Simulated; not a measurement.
CHAlClNO

Input

```
crystal:
  periodic: [false, false, false]
  atoms:
    - {symbol: O, position_ang: [-0.593600, -1.778800, -2.271400]}
    - {symbol: C, position_ang: [-0.424200, -1.086600, -1.351600]}
    - {symbol: N, position_ang: [-0.264000, -0.376900, -0.401600]}
    - {symbol: Al, position_ang: [0.146900, 0.686500, 0.934400]}
    - {symbol: Cl, position_ang: [2.090200, 1.431800, 1.025300]}
    - {symbol: H, position_ang: [-0.913300, 1.060100, 2.018700]}
basis:
  gaussian:
    orbitals: def2-SVP
hamiltonian:
  xc: hf
accuracy: high
output: {forces: true, orbitals: {seedname: orbitals}}
```

Launched as:

```sh
dft run job.yaml --threads 1 --pin off --max-ram 2610MiB --events-out events.jsonl --progress --plain --runs-dir runs
```

Geometry: PBE0-D4/def2-TZVP.

These are results of isolated molecule in a Gaussian basis; Hartree-Fock, not measurements.

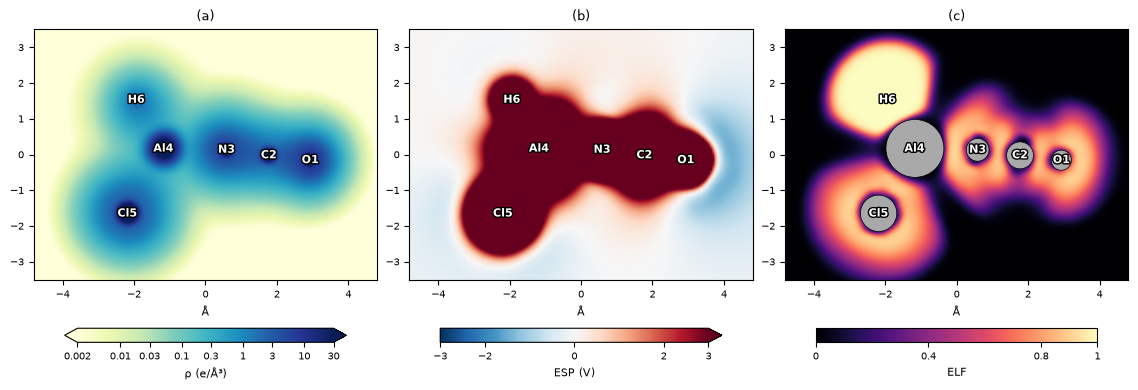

Figure 1. (a) total electron density; (b) molecular electrostatic potential; (c) electron localisation function on the molecular plane. Grey discs cover the atomic cores in the ELF map.

Describe what can be read from this map.

The plane passes through O, C, N, Al, Cl and H nuclei. C–O (1.16 Å): the density is about 3.7 e/Å³ at the midpoint; the ELF peaks at about 0.85 between the atoms (a short, multiple covalent bond). C–N (1.20 Å): ρ at the midpoint is about 3.1 e/Å³; the ELF peaks at about 0.85 between the atoms; a multiple bond. Al–N (1.76 Å): ρ is about 0.79 e/Å³ halfway; the ELF peaks at about 0.90 in the valence shell of N, 0.6 Å from its nucleus, and is about 0.55 at the midpoint. Al–Cl (2.08 Å): ρ at the midpoint is about 0.74 e/Å³; the ELF peaks at about 0.90 in the valence shell of Cl, 0.9 Å from its nucleus, and is about 0.80 at the midpoint. Al–H (1.56 Å): ρ at the midpoint is about 0.57 e/Å³; the ELF climbs to about 1 towards the hydrogen. The ELF also peaks beside Cl5, O1 and N3, away from the bonds: lone-pair regions. In this plane, outside the dense part of the molecule, the potential is most negative (−1.5 V) near O1.

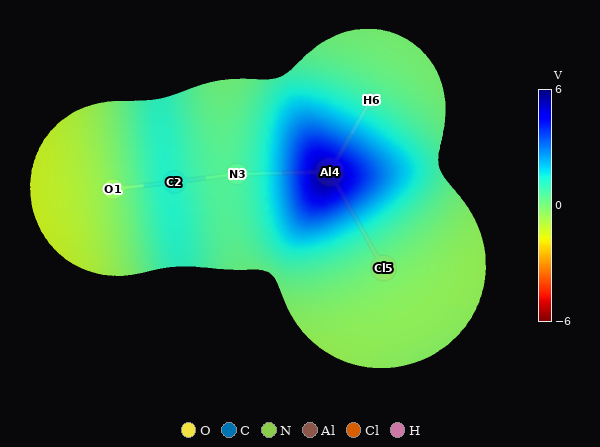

Figure 2. The electrostatic potential painted on the density surface at 0.002 e/bohr³, seen across its widest extent; red is negative and blue positive.

Describe the electrostatic potential map.

The most negative region (about −1.3 V) lies over O1, the most positive (about +5.2 V) over Al4. O1 is a likely acceptor of a hydrogen bond.

What dipole moment does the calculation give?

Its dipole moment is 1.79 D.

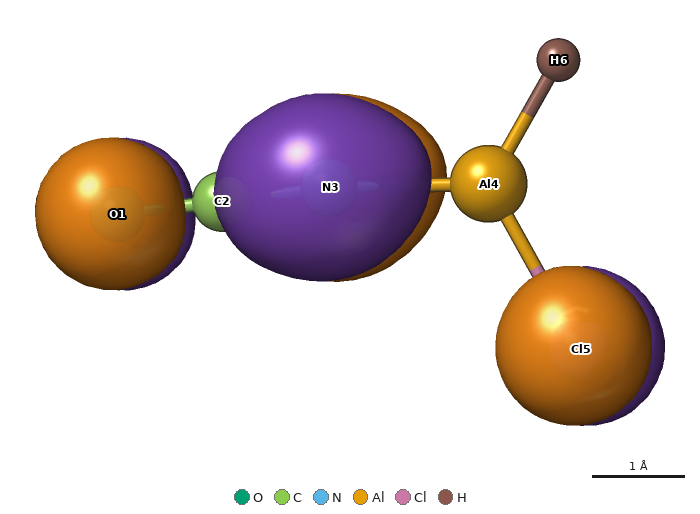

Figure 3. The HOMO−1 at ±0.1 Å⁻³ᐟ² (orange and purple are the two phases), seen across its widest extent.

Where does this orbital lie, and at what energy?

Its weight (Hirshfeld) is mainly on N3 (about 40 %), O1 (about 25 %), Cl5 (about 15 %) and C2 (about 10 %); it changes sign across the molecular plane (π type); π-antibonding (a node) across O1–C2. Its energy is −12.46 eV.

The run behind this (6 atoms in its input) took 4.5 s (wall time) on one thread of Intel Xeon Platinum 8259CL (Skylake/Cascade Lake). The host was shared, so the time is rough. The program was a development build.
